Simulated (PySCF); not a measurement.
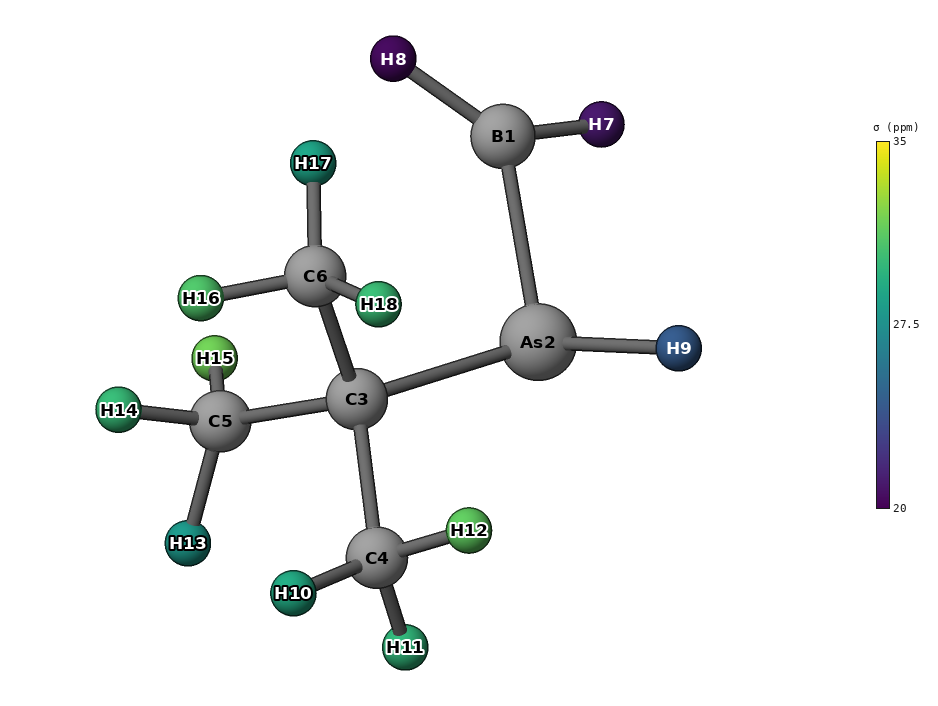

Atoms are coloured by their isotropic NMR shieldings (H only, the others grey). Geometry: a frame of a GFN2-xTB molecular-dynamics simulation, not a minimum. Properties computed with GIAO PBE0/pcSseg-1 NMR shielding, non-relativistic, gas phase (PySCF 2.14.0).

Q: Which H atom is the most shielded (lowest chemical shift)?

A: H15 (31.76 ppm).

Q: Which H atom is the least shielded (highest chemical shift)?

A: H8 (20.46 ppm).

Q: How wide is the range of H shifts?

A: 11.30 ppm.

Give the isotropic NMR shieldings of the H atoms atom by atom.

| atom | σ (ppm) |
| --- | --- |
| H7 | 21.04 |
| H8 | 20.46 |
| H9 | 24.32 |
| H10 | 29.11 |
| H11 | 29.90 |
| H12 | 31.32 |
| H13 | 28.07 |
| H14 | 30.09 |
| H15 | 31.76 |
| H16 | 30.88 |
| H17 | 28.72 |
| H18 | 30.20 |

Run time: the PBE0/pcSseg-1 NMR shielding run behind this (18 atoms in its input) took 82 s of wall time on one thread (processor not recorded).
